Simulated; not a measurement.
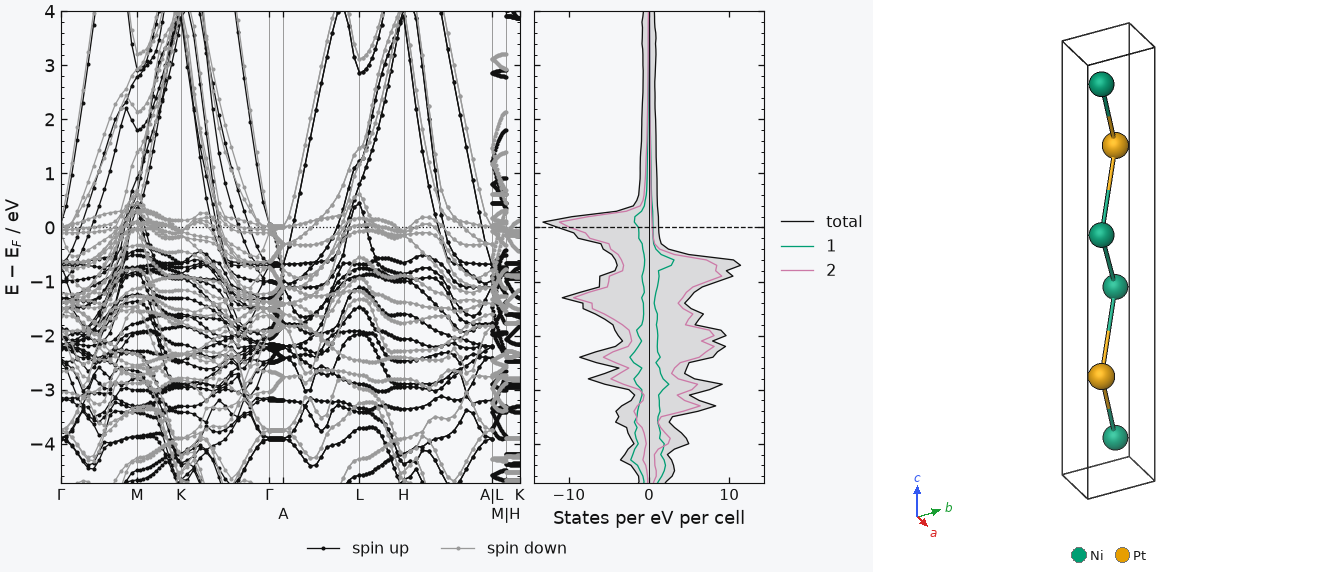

Band structure and density of states, beside the structure. Energies are counted from the Fermi level. The partial curves are projected on Löwdin-orthogonalised atomic shells; they sum to less than the total at higher energies, where shells without a projector contribute. Spin-down states are drawn negative.

The material is Ni₂Pt, space group P6_3/mmc, 6 atoms in the cell; a = 2.67 Å, b = 2.67 Å, c = 12.52 Å, α = 90.00°, β = 90.00°, γ = 120.00°.

Level of theory: DFT PBE, scalar-relativistic, plane waves, PAW, spin-polarised, 18×18×4 k mesh, 420 eV cutoff.

Question: The numbered curves are projections. Which is which? The candidates: Ni 3d, Pt 5d.

Answer: 1 is Pt 5d; 2 is Ni 3d.

Question: Metal, semiconductor or insulator?

Answer: A metal: bands cross the Fermi level along this path.

The structure is an invented one, so it need not be a known or stable phase. Spin-orbit coupling is left out, which matters for Pt.

The run behind this (6 atoms in its input, 2 SCF iterations) took 76 s of wall time on one thread of AMD EPYC 9R45 (Zen 5), with a peak memory of 0.99 GiB. The host was shared, and the program was a development build.
